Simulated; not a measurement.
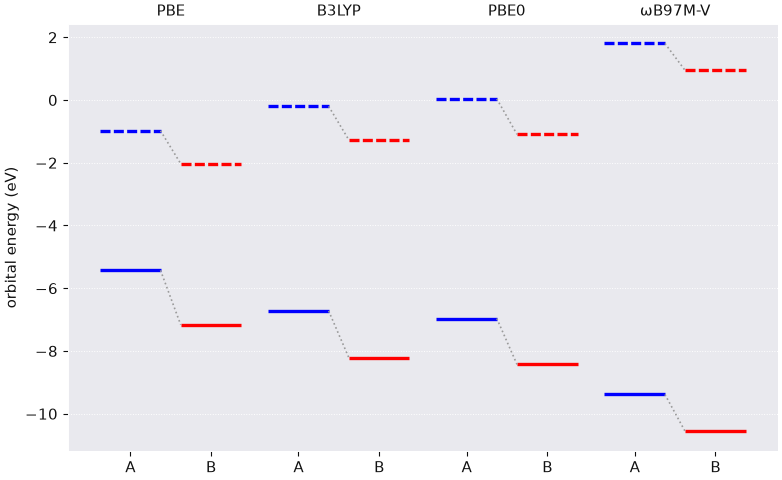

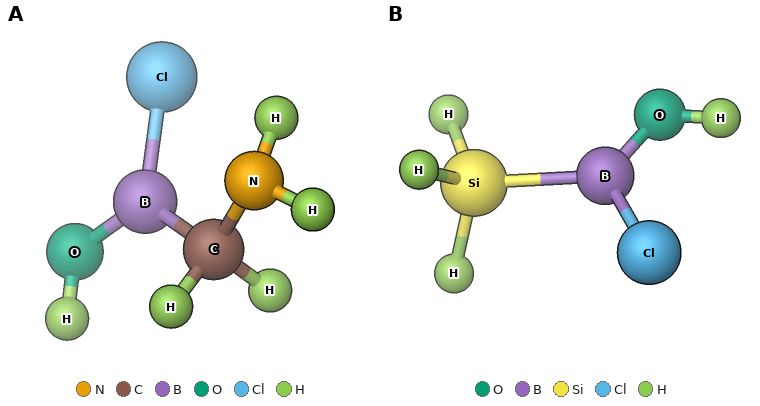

One change: A, CH₅BClNO (SMILES NCB(O)Cl), becomes B, BSiH₄OCl (SMILES OB([SiH3])Cl). CH₄N (bound through C) on B is replaced by SiH₃. HOMO (solid) and LUMO (dashed) computed in def2-TZVPP at PBE0-D4/def2-TZVP geometries, both minima by their frequencies, gas phase. Empty levels above zero depend strongly on the basis.

What does the change do to HOMO and LUMO?

Answer. PBE: the HOMO falls by 1.74 eV, the LUMO falls by 1.05 eV, and the separation goes from 4.45 to 5.14 eV. B3LYP: the HOMO falls by 1.49 eV, the LUMO falls by 1.07 eV, and the separation goes from 6.52 to 6.94 eV. PBE0: the HOMO falls by 1.46 eV, the LUMO falls by 1.13 eV, and the separation goes from 7.00 to 7.33 eV. ωB97M-V: the HOMO falls by 1.18 eV, the LUMO falls by 0.86 eV, and the separation goes from 11.19 to 11.51 eV.

Do the functionals agree on the effect?

Answer. They agree on the direction for both levels; the HOMO shift lies between −1.74 and −1.18 eV and the LUMO shift between −1.13 and −0.86 eV, while the separations themselves differ by up to 6.7 eV between functionals.

Known limits of this run: one conformer of each flexible molecule.
